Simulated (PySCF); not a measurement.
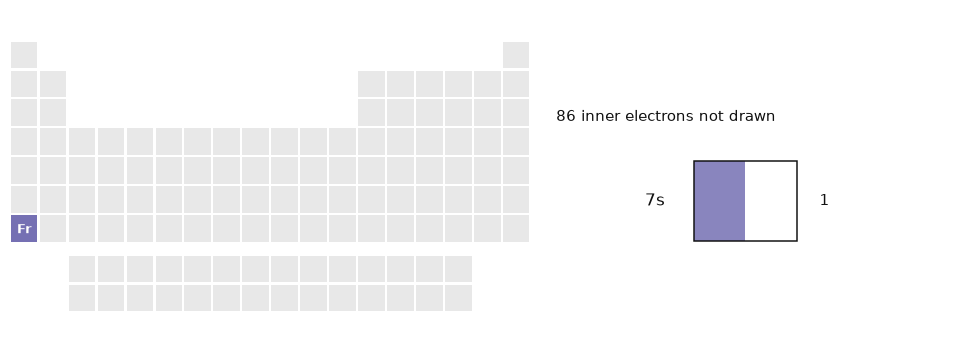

**Figure 1.** Left, the place of francium in the periodic table; right, the outer shells of the nominal configuration: a box for each of the 2l + 1 orbitals, shaded by the share of the shell that is filled, with the electron count at the right.

## Atomic calculation for Fr

- system: Fr, configuration 1s2 2s2 2p6 3s2 3p6 3d10 4s2 4p6 4d10 4f14 5s2 5p6 5d10 6s2 6p6 7s1, multiplicity 2.
- method: unrestricted HF, aug-cc-pVDZ-X2C, spin-free X2C-1e, Gaussian nucleus (PySCF)

**Key numbers**

```
             quantity                      value
              outcome                  converged
         total energy        −24256.1002 hartree
                 ⟨S²⟩                      0.751
static polarisability                  522 bohr³
  C₆ of the like pair        10400 hartree bohr⁶
       SCF iterations                          1
             hardware  1 CPU thread, shared host
             CPU time    2.6 s (integrals apart)
```

**Notes**

Radii and densities are those of the two-component orbitals, without the picture-change correction, so the innermost s shells come out slightly too small (about 1 % for 1s near Z = 40, more for heavier atoms).

**Input file**
```python
from pyscf import gto, scf, dft, mp, cc
import basis_set_exchange as bse
mol = gto.M(atom="Fr 0 0 0", charge=0, spin=1, symmetry="D2h",
            basis=gto.basis.parse(bse.get_basis("aug-cc-pVDZ-X2C", elements=["Fr"], fmt="nwchem")),
            nucmod="G")
mf = scf.UHF(mol).sfx2c1e()
mf.irrep_nelec = {'Ag': (13, 12), 'B1g': (3, 3), 'B2g': (3, 3), 'B3g': (3, 3), 'Au': (1, 1), 'B1u': (7, 7), 'B2u': (7, 7), 'B3u': (7, 7)}
mf.kernel()
```

The script is an equivalent of what the driver set up; the driver started from orbitals of its own, so the log can be shorter than this script's would be, and it computed the properties (radii, ⟨L²⟩, response) afterwards. It held the occupations shell by shell, which the script's counts by irreducible representation don't always enforce.

**Output (extracts)**
```
damping factor = 0
level_shift factor = 0
DIIS = <class 'pyscf.scf.diis.CDIIS'>
diis_start_cycle = 1
diis_space = 10
diis_damp = 0
SCF conv_tol = 1e-09
SCF conv_tol_grad = None
number electrons alpha = 44  beta = 43
cycle= 1 E= -24256.1002472425  delta_E= 2.18e-11  |g|= 2.28e-07  |ddm|= 4.47e-05
converged SCF energy = -24256.1002472425  <S^2> = 0.75079613  2S+1 = 2.000796
```

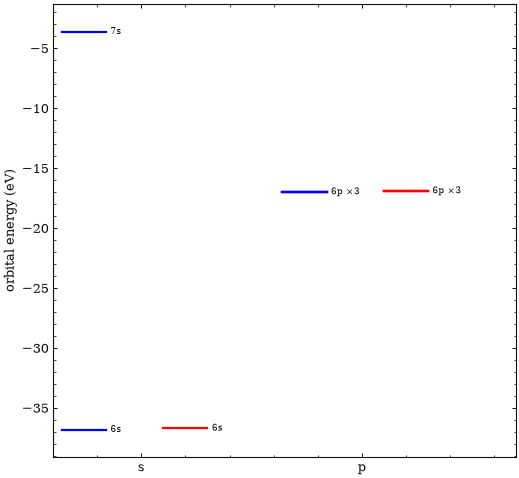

**Figure 2.** Orbital energies of the mean field, from the top down to −36.8 eV, by angular momentum, α spin at the left of each column and β at the right; ×n counts the orbitals under one label. The highest filled orbital is 7s α at −3.60 eV, the lowest empty one s β at 0.108 eV.

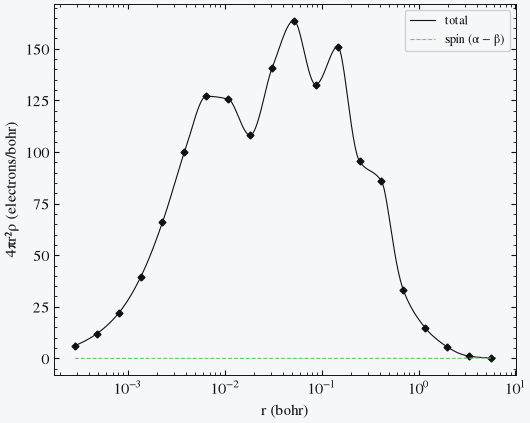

**Figure 3.** Spherically averaged radial density 4πr²ρ of the mean field and its spin part; markers are the stored points, which are sparse, and the line is a monotone interpolation between them. The largest stored value is 164 electrons/bohr at r = 0.052 bohr. Root-mean-square radii of the shells: 5s 0.799, 5p 0.899, 5d 1.10, 6s 1.91, 6p 2.40, 7s 6.33 bohr.
